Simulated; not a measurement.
# Electronic density of states of amorphous 58HfO₂-42Al₂O₃ (mol %) by PBEsol, PBE, r²SCAN and HSE06

Amorphous 58HfO₂-42Al₂O₃ (mol %). The cell has 92 atoms. It was melted and quenched with a classical force field, with Zr in place of Hf, then relaxed with PBE. The same atoms were then run with PBEsol, PBE, r²SCAN and HSE06, each at the Γ point alone. Each curve has its zero at its own highest filled level.

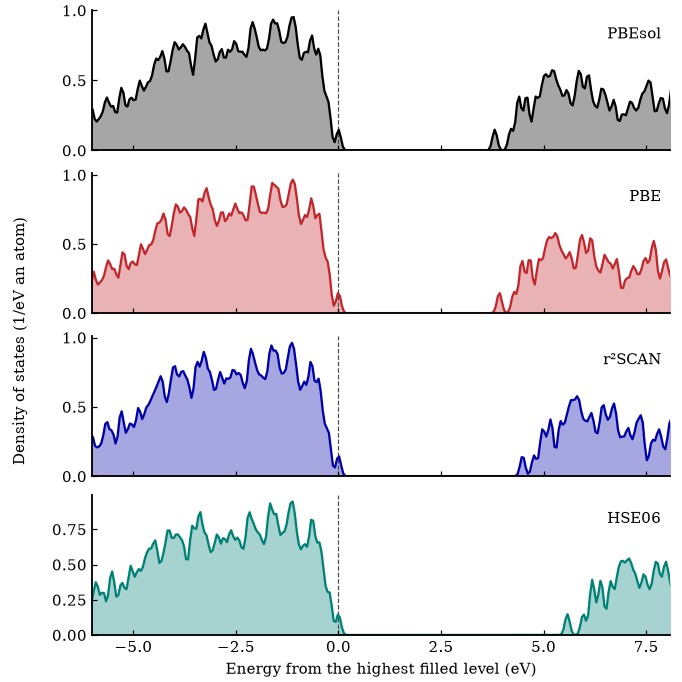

| functional | gap (eV) |
| --- | --- |
| PBEsol | 3.81 |
| PBE | 3.92 |
| r²SCAN | 4.49 |
| HSE06 | 5.58 |

From PBEsol to HSE06 the gap grows by 1.77 eV, from 3.81 to 5.58 eV. Spin–orbit coupling is left out.

Unless a measurement is named, the values are calculated.

Wall times of the underlying runs (SCF and DOS, Hf7Al10O29, 92 atoms, k-mesh 1×1×1), all on 4 threads of Arm Neoverse V2, shared host:

| level | cutoff | wall time |
| --- | --- | --- |
| PBE | 420 eV | 23 s |
| HSE06 | 420 eV | 6.3 min |
| r2SCAN | 500 eV | 45 s |
| PBEsol | 420 eV | 21 s |
